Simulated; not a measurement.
**CH$_{5}$B···HCl: density, localisation and related maps**

Input file:

```
crystal:
  periodic: [false, false, false]
  atoms:
    - { symbol: B, position_ang: [0.012878, 0.142292, 0.240403] }
    - { symbol: C, position_ang: [0.022719, 0.23335, 1.826438] }
    - { symbol: H, position_ang: [-0.938923, 0.008421, 2.329381] }
    - { symbol: H, position_ang: [0.860546, -0.305533, 2.315314] }
    - { symbol: H, position_ang: [0.226265, 1.311836, 2.044816] }
    - { symbol: H, position_ang: [1.063661, 0.07475, -0.371968] }
    - { symbol: H, position_ang: [-1.019233, 0.270357, -0.392232] }
    - { symbol: Cl, position_ang: [-0.349786, -2.876352, 0.55902] }
    - { symbol: H, position_ang: [-0.312126, -2.04592, 1.608429] }
basis:
  gaussian: { orbitals: def2-SVP }
hamiltonian:
  xc: pbe
relax:
  f_tol: 0.03
  max_steps: 50
output:
  orbitals: {}
```

Launched as:

```sh
dft run input.yaml --threads 1 --pin off --max-ram 2048MiB --backend cpu --events-out ev --progress --plain --runs-dir out
```

The fields are those of the run's last geometry, not of the input's.

Theory: RKS PBE/def2-SVP.

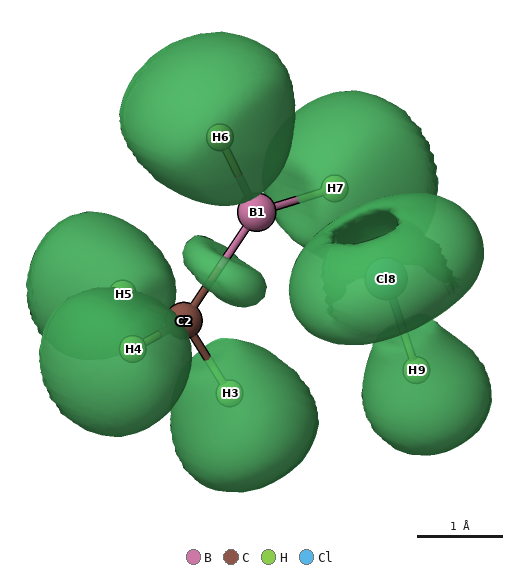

Figure 1. Isosurface of the electron localisation function at 0.85 (green), seen at a tilt. Only the valence region is drawn (cores and ρ < 0.01 e/Å³ removed).

Identify the bonds, lone pairs and shells in this picture.

The ELF exceeds this value in one region between bonded B–C atoms (shared pairs), six regions around hydrogen nuclei and one ring or bowl of non-bonding electrons around Cl. Along the contacts the grid gives the following. B1···Cl8 (2.53 Å): the ELF peaks at about 0.90 in the valence shell of Cl, 0.9 Å from its nucleus, and is about 0.50 at the midpoint. C–B (1.57 Å): the ELF peaks at about 1 between the atoms, as expected for localised, covalent bonding.

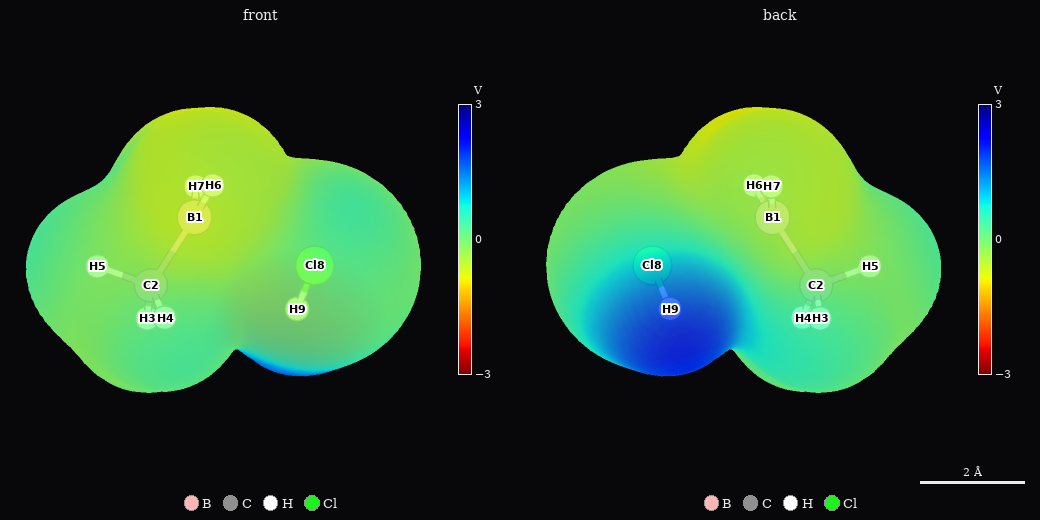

Figure 2. The molecular electrostatic potential painted on the density surface at 0.001 e/bohr³, seen from the front and from behind; the colour scale runs from red (negative) to blue (positive).

Which sites attract a positive test charge, and which a negative one?

A positive charge is drawn to the negative regions and a negative charge to the positive ones. The most negative region (about −0.9 V) lies over H7, the most positive (about +2.2 V) over H9. Cl8 shows a σ-hole: about +0.4 V at the tip opposite its bond, against about −0.1 V on its flanks.

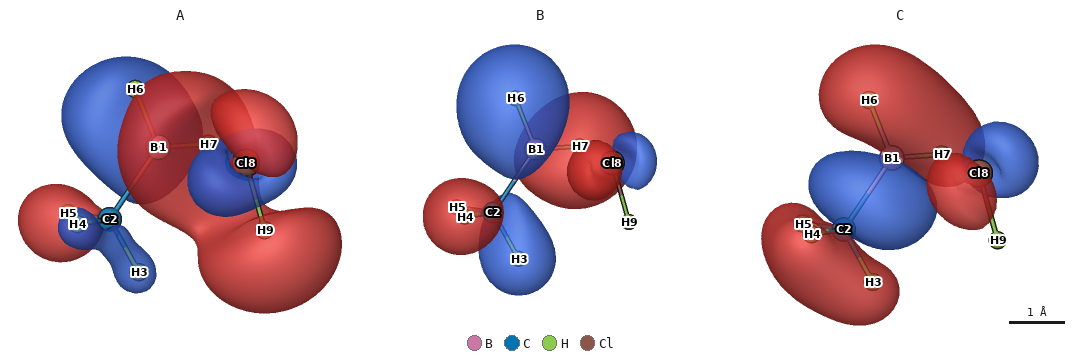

Figure 3. Three frontier orbitals at ±0.08 Å⁻³ᐟ² (red and blue are the two phases), in no order.

Order the three orbitals by energy and name them.

C is the HOMO−1 (−7.41 eV). Its weight (Hirshfeld) is mainly on C2 (about 35 %), B1 (about 30 %), H6 (about 10 %) and H7 (about 5 %). B is the HOMO (−6.94 eV). By Hirshfeld shares it lies mainly on B1 (about 35 %), H7 (about 25 %), H6 (about 20 %) and C2 (about 10 %). A is the LUMO (−0.98 eV). By Hirshfeld shares it lies mainly on B1 (about 45 %), Cl8 (about 20 %), H9 (about 15 %) and C2 (about 5 %).

What is the HOMO–LUMO gap?

5.96 eV between the orbital energies.

Time and hardware: the PBE/def2-SVP relaxation behind this (9 atoms in its input) took 35 s (wall time) on one thread of Arm Neoverse V2, with a peak memory of 0.13 GiB. The host was shared with other jobs. The program was a development build.
